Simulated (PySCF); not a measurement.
## Electronic structure of C$_{3}$H$_{8}$O$_{2}$Si in real space

Input file:

```
{"job": {"kind": "uv", "xc": "CAM-B3LYP", "basis": "def2-SVPD", "nstates": 8, "ntriplets": 3}, "charge": 0, "multiplicity": 1}
C     -0.609000     1.510568    -0.745286
C     -0.532955     0.309406    -0.187705
C     -1.716933    -0.607315    -0.167206
Si     1.033026    -0.355669     0.628138
O      2.358289     0.563506     0.367400
O      1.341428    -1.788600    -0.066052
H      0.231202     2.185607    -0.774544
H     -1.514739     1.872287    -1.210553
H     -1.452011    -1.551252    -0.639136
H     -2.570840    -0.173681    -0.684214
H     -1.998121    -0.826234     0.861787
H      0.846847    -0.520955     2.073293
H      2.343792     1.489329     0.585875
H      2.239337    -2.107471    -0.098812
```

Command:

```sh
OMP_NUM_THREADS=1 python probes_run.py task.json out
```

Geometry: GFN2-xTB.

Theory: CAM-B3LYP/def2-SVPD, SCF density, gas phase (PySCF).

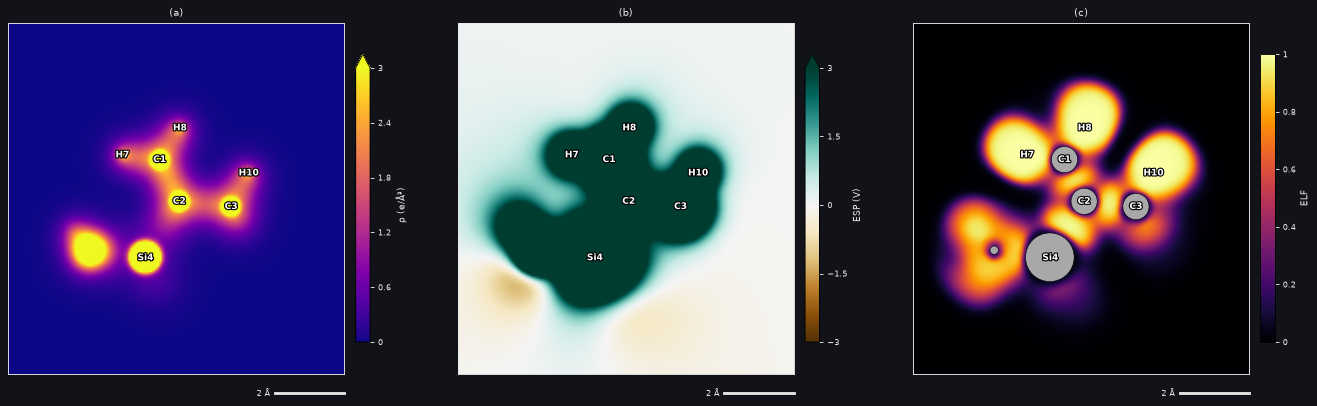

Figure 1. (a) total electron density; (b) molecular electrostatic potential; (c) ELF on the plane of atoms C1, C2 and Si4. Grey discs cover the atomic cores in the ELF map.

### Read the bonding off the picture.

The plane passes through C, Si and H nuclei.
C–C (1.33 Å): ρ is about 2.3 e/Å³ halfway; the ELF peaks at about 0.90 between the atoms; a short, multiple covalent bond.
C–Si (1.89 Å): ρ at the midpoint is about 0.99 e/Å³; the ELF peaks at about 1 between the atoms: a shared electron pair.
C–C (1.50 Å): the density is about 1.7 e/Å³ at the midpoint; the ELF peaks at about 0.95 between the atoms; localised, covalent bonding.
C–H (1.08 Å): ρ at the midpoint is about 2 e/Å³; the ELF climbs to about 1 towards the hydrogen, as it does in any bond to H; an ordinary covalent bond to hydrogen.
The ELF also peaks beside O5, away from the bonds: lone-pair regions.
In this plane, outside the dense part of the molecule, the potential is most negative (−1.3 V) near O5, which lies off the plane.

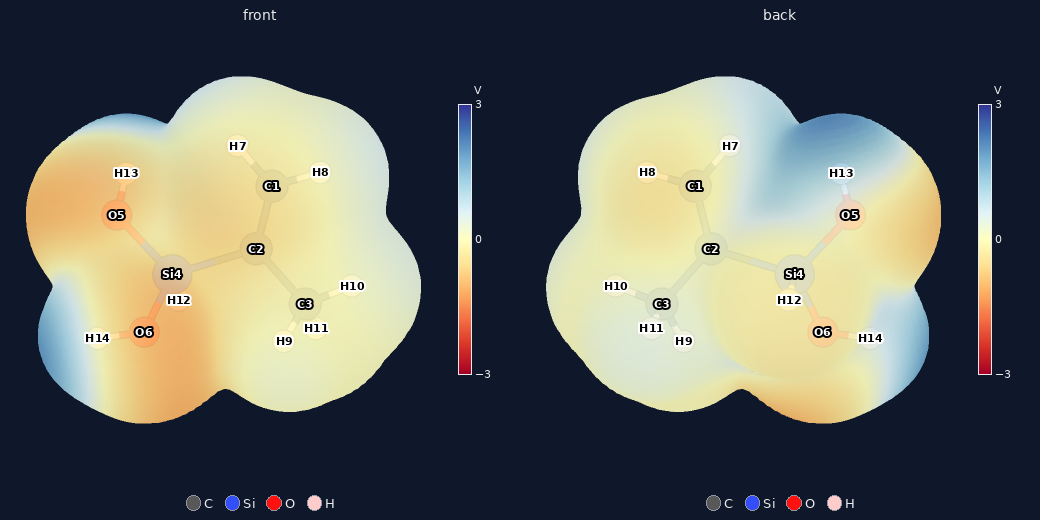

Figure 2. The electrostatic potential painted on the density surface at 0.001 e/bohr³, seen from the front and from behind; the colour scale runs from red (negative) to blue (positive).

### Where is the surface potential most negative and most positive?

The most negative region (about −1.1 V) lies over O6, the most positive (about +2.1 V) over H13. O6 is a likely acceptor of a hydrogen bond.

### What dipole moment does the calculation give?

Its dipole moment is 1.17 D.

The TDDFT CAM-B3LYP/def2-SVPD run behind this (14 atoms in its input) took 35 s of wall time on one thread of Arm Neoverse V2, with a peak memory of 0.87 GiB. The host was shared with other jobs, which can slow a run.
